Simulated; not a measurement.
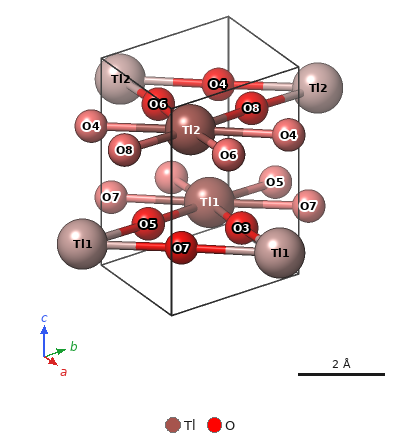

*The structure (ball-and-stick view of the cell of the calculation, seen slightly off an axis; neighbours outside the cell are drawn fainter; atoms are numbered from 1 in the order of the input).*

TlO$_{3}$: single-point calculation

TlO$_{3}$ (P6₃/mmc, 8 atoms in the cell), computed with DFT, PBE, plane waves, PAW, no spin polarisation.

The structure was made by swapping elements on the sites of another compound; it need not be a known phase. Figures and captions count atoms from 1; the log counts them from 0 in places.

The input
```yaml
crystal:
  lattice:
    - [4.6681446686, 0.0, 0.0]
    - [-2.3340723343, 4.0427318715, 0.0]
    - [0.0, 0.0, 5.0145101224]
  atoms:
    - { symbol: Tl, position: [0.3333333333, 0.6666666667, 0.25] }
    - { symbol: Tl, position: [0.6666666667, 0.3333333333, 0.75] }
    - { symbol: O, position: [0.8243864028, 0.6487728055, 0.25] }
    - { symbol: O, position: [0.1756135972, 0.8243864028, 0.75] }
    - { symbol: O, position: [0.3512271945, 0.1756135972, 0.25] }
    - { symbol: O, position: [0.1756135972, 0.3512271945, 0.75] }
    - { symbol: O, position: [0.8243864028, 0.1756135972, 0.25] }
    - { symbol: O, position: [0.6487728055, 0.8243864028, 0.75] }
  symmetry: { detect: false }
basis:
  ecutwfc: 420
kpoints:
  mp_grid: { grid: [6, 6, 4] }
hamiltonian:
  xc: pbe
scf:
  occupations: { method: gaussian, width: 0.1 }
output:
  forces: true
  eigenvalues: true
  stress: true
```

Machine: 1 thread of Arm Neoverse V1, 24 GiB of memory available, shared host.

Launched with:
```bash
dft run input.yaml --threads 1 --pin off --max-ram 2560MiB --backend cpu --events-out ev --progress --plain --runs-dir out
```

What the program printed
```
Engine: dft, aarch64-unknown-linux-gnu
Pseudopotentials: kind: paw
Pseudopotential: Tl, paw, valence charge 13, recommended cutoff 420 eV (normal), Tl.paw
Pseudopotential: O, paw, valence charge 6, recommended cutoff 420 eV (normal), O.paw
Functional definition: PBE
  parameter kappa = 0.804
  parameter beta = 0.06672455060314922
  exchange = pbe_x(kappa = kappa, mu = beta*pi^2/3)
  correlation = pbe_c(beta = beta)
Crystal: 8 atoms, lattice volume = 94.634 Å³
Basis set: ecut = 420 eV, 1895 PW (Γ), exchange–correlation on 64×64×72 points (8 copies of the dense FFT grid, shifted against one another)
Bands: 39, of which v1, the nominal top of the filled ones, is band 31 counted from 1 (30 counted from 0)
Symmetry: 1 space group operations
k-points: 76 of 144 (time reversal used)
Non-local potential: Tl, projectors of the file, l = 0: 2, l = 1: 2, l = 2: 2, l = 3: 1
Non-local potential: O, projectors of the file, l = 0: 2, l = 1: 2, l = 2: 1
PAW form: soft (Blöchl's): semilocal exchange-correlation on the pseudo side does not see the compensation charge
PAW one-centre angular grid: Tl, 590 points (default); XC on 64 Gauss nodes
PAW one-centre angular grid: O, 110 points (default); XC on 64 Gauss nodes
Initial density: superposition of atomic densities (neutral atoms: chi_scale 0, normalization atom), corrected by the library's trained network
Initial wavefunctions: pseudopotential atomic-orbital guess
Functional: x = pbe(κ = 0.804, μ = 0.2195149727645171), c = pbe(β = 0.06672455060314922)
SCF iter   1: F=—  HF=-26271.350676 eV  |F-HF|=—  |Δ(HF+E_count)|=         —  Δρ=1.63e-2  dr2=8.54e-2  ethr=1.77e-3  ⟨swp⟩=6.1  Hψ=11363  notcnv=0  defer=19
preconditioner: auto → Kerker (q_TF=auto, 2.543 Å⁻¹)  [metal: Δε(μ)=0.010 eV  Ē_g=11.595 eV  σ=0.100 eV  W_gap=0.06  n_scr=22 (ndim 8)  ℏωp=30.1 eV  f_vac=0.005  D(μ)=10.83/eV (n_scr^D=144)]
SCF iter   2: F=—  HF=-26271.334952 eV  |F-HF|=—  |Δ(HF+E_count)|=   1.57e-2  Δρ=6.21e-3  dr2=1.69e-2  ethr=1.38e-4  ⟨swp⟩=1.0  Hψ=3573  notcnv=0  defer=26
SCF iter   3: F=—  HF=-26271.331043 eV  |F-HF|=—  |Δ(HF+E_count)|=   3.91e-3  Δρ=1.20e-3  dr2=1.13e-3  ethr=2.73e-5  ⟨swp⟩=2.6  Hψ=4974  notcnv=0  defer=26
SCF iter   4: F=—  HF=-26271.330853 eV  |F-HF|=—  |Δ(HF+E_count)|=   1.90e-4  Δρ=2.24e-4  dr2=7.29e-5  ethr=1.82e-6  ⟨swp⟩=2.6  Hψ=4260  notcnv=0  defer=26
SCF iter   5: F=—  HF=-26271.330720 eV  |F-HF|=—  |Δ(HF+E_count)|=   1.33e-4  Δρ=7.49e-5  dr2=8.49e-6  ethr=1.18e-7  ⟨swp⟩=3.0  Hψ=4931  notcnv=0  defer=26
SCF iter   6: F=—  HF=-26271.330718 eV  |F-HF|=—  |Δ(HF+E_count)|=   1.84e-6  Δρ=2.84e-5  dr2=1.14e-6  ethr=1.37e-8  ⟨swp⟩=2.8  Hψ=5224  notcnv=0  defer=26
SCF iter   7: F=—  HF=-26271.330718 eV  |F-HF|=—  |Δ(HF+E_count)|=   4.98e-8  Δρ=9.11e-6  dr2=1.18e-7  ethr=1.84e-9  ⟨swp⟩=2.6  Hψ=4833  notcnv=0  defer=26
SCF iter   8: F=-26271.330718 eV  HF=-26271.330718 eV  |F-HF|=7.05e-9  |Δ(HF+E_count)|=   9.91e-8  Δρ=2.32e-6  dr2=4.12e-9  ethr=1.61e-10  ⟨swp⟩=8.6  Hψ=11451  notcnv=0
SCF 1 converged in 8 iterations: F = -26271.330718 eV  dr2 = 4.12e-9
  greatest PAW one-centre occupation: 0.973 electrons in one spin orbital (limit 2), on the Tl atom at site 0 (counted from 0), in its partial waves of l = 2
```

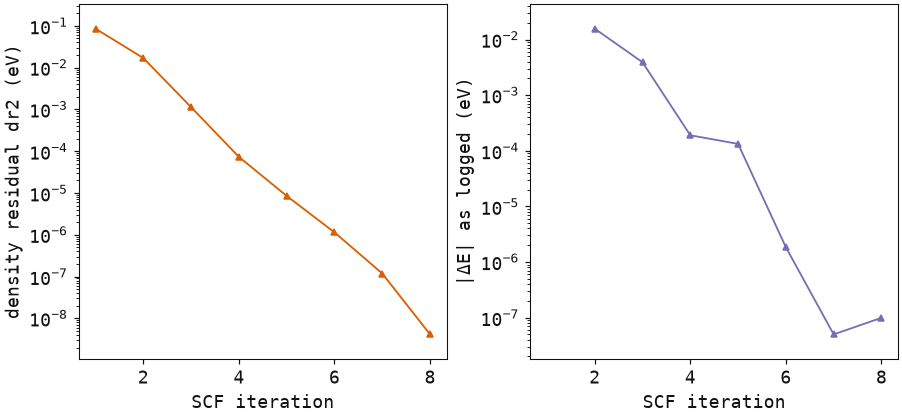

*Convergence of the self-consistent field: density residual dr2 and size of the energy change against the SCF iteration.*

The residual falls at every step.

```
SCF converged after 8 iterations
Free energy (F): -26271.330718 eV
Harris-Foulkes:  -26271.330718 eV  (|F-HF|=7.05e-9)
Internal energy: -26271.278236 eV  (E = F + TS)
E sigma→0 (E₀):  -26271.304477 eV
Entropy (-TS):   -0.052482 eV (-6.560 meV/atom)
Fermi energy:    7.673478 eV
--- Per-component energies (eV) ---
  E_band       = 14.205359
  E_kinetic    = 1701.069090
  E_local      = -3169.399326  (includes V_loc(G=0)·N_el)
  E_nonlocal   = 930.329723
  E_hartree    = 1080.766701
  E_xc         = -884.288905
  E_vxc        = -824.560668  (∫ρ·V_xc dr)
  E_paw        = -21291.236312  (= ΣΔE_a)
  E_vpaw       = -784.781278  (= ΣTr[D̂ρ^β])
  E_aug_tail   = 0.013393  (compensation charges beyond the density's cutoff)
  E_ewald      = -4638.532601
  E_smearing   = -0.052482  (= −TS)
  E_closure    = -0.000000  (closes the sum)
  Σ components = -26271.330718   (vs F -26271.330718, Δ=0.00e0)
--- Forces (eV/Å), atoms counted from 1 ---
  atom   1  Tl    -0.00000034     0.00000015    -0.00000007
  atom   2  Tl    -0.00000031     0.00000033    -0.00000007
  atom   3  O      0.00000019     0.03471789    -0.00000003
  atom   4  O     -0.03006449     0.01735785    -0.00000008
  atom   5  O     -0.03006644    -0.01735906    -0.00000021
  atom   6  O      0.00000001    -0.03471538    -0.00000004
  atom   7  O      0.03006645    -0.01735895     0.00000005
  atom   8  O      0.03006470     0.01735781     0.00000009
  max |Σ_I F_I| component: 6.42e-7 eV/Å
--- Stress (GPa, compression-positive) ---
        0.194328       0.000001      -0.000000
        0.000001       0.194332      -0.000000
        0.000000      -0.000000      -0.453057
  P = ⅓ Tr σ = -0.0215 GPa (-0.215 kbar)
--- Band table (eV; the first three rows and the last of 76) ---
  k-point 0: bands = ["-10.9615", "-10.1618", "-8.4153", "-8.4153", "-8.1304", "-8.1304", "-2.2179", "-2.2179", "-2.0715", "-1.9486", "-1.9486", "-1.6403", "-1.5771", "-1.5771", "-1.4590", "-1.4590", "2.9420", "2.9707", "3.0337", "3.0989", "3.0989", "3.6879", "3.6879", "6.2870", "6.5234", "6.5234", "6.6270", "7.3100", "7.3770", "7.5278", "7.5278", "7.7597", "8.8443", "8.8443", "8.9311", "8.9311", "15.9350", "17.2556", "19.2225"]
  k-point 1: bands = ["-10.8421", "-10.2744", "-8.3797", "-8.3797", "-8.1789", "-8.1789", "-2.1539", "-2.1539", "-2.0571", "-1.9559", "-1.9559", "-1.7899", "-1.5597", "-1.5597", "-1.4758", "-1.4758", "2.8187", "2.9634", "3.1046", "3.1046", "3.5101", "3.5409", "3.5409", "4.9619", "6.7250", "6.7250", "7.4116", "7.4116", "7.4321", "7.5614", "7.7023", "7.9689", "8.8623", "8.8623", "8.9208", "8.9208", "15.9196", "16.1456", "19.4031"]
  k-point 2: bands = ["-10.5550", "-10.5550", "-8.2856", "-8.2856", "-8.2856", "-8.2856", "-2.0270", "-2.0270", "-2.0270", "-2.0270", "-1.9837", "-1.9837", "-1.5174", "-1.5174", "-1.5174", "-1.5174", "2.8920", "2.8920", "3.2535", "3.2535", "3.2536", "3.2536", "4.0796", "4.0796", "7.1097", "7.1097", "7.1097", "7.1097", "7.5649", "7.5649", "8.2254", "8.2254", "8.8931", "8.8931", "8.8931", "8.8931", "15.5758", "15.5758", "19.9709"]
  k-point 75: bands = ["-9.8644", "-9.8644", "-8.9945", "-8.9945", "-8.0970", "-8.0970", "-2.4790", "-2.4790", "-2.4490", "-2.4490", "-2.1949", "-2.1949", "-2.0184", "-2.0184", "-1.6816", "-1.6816", "1.8668", "1.8668", "4.7025", "4.7025", "4.7397", "4.7397", "5.9453", "5.9453", "6.4865", "6.4865", "6.8100", "6.8100", "6.9992", "6.9992", "7.5145", "7.5145", "8.8020", "8.8020", "11.3075", "11.3075", "14.3958", "14.3958", "18.0050"]
```

Summary

- outcome: converged
- space group (tolerance 0.01 Å): P6₃/mmc (194)
- electrons treated: 62
- free energy: −26271.3307 eV
- Fermi energy: 7.673 eV
- gap on the k-point mesh: none (metallic)
- pressure: −0.02 GPa
- largest force (length of the vector): 0.035 eV/Å
- wall time: 27 s
- peak memory: 0.43 GiB

Remarks

Settings chosen away from the usual ones: crystal.symmetry set to {"detect": false}; kpoints.mp_grid.grid set to [6, 6, 4] (from [12, 12, 8]). These settings are looser than, or depart from, a standard set-up, so the numbers are not reference values for this system. Spin–orbit coupling is left out, which matters for Tl.
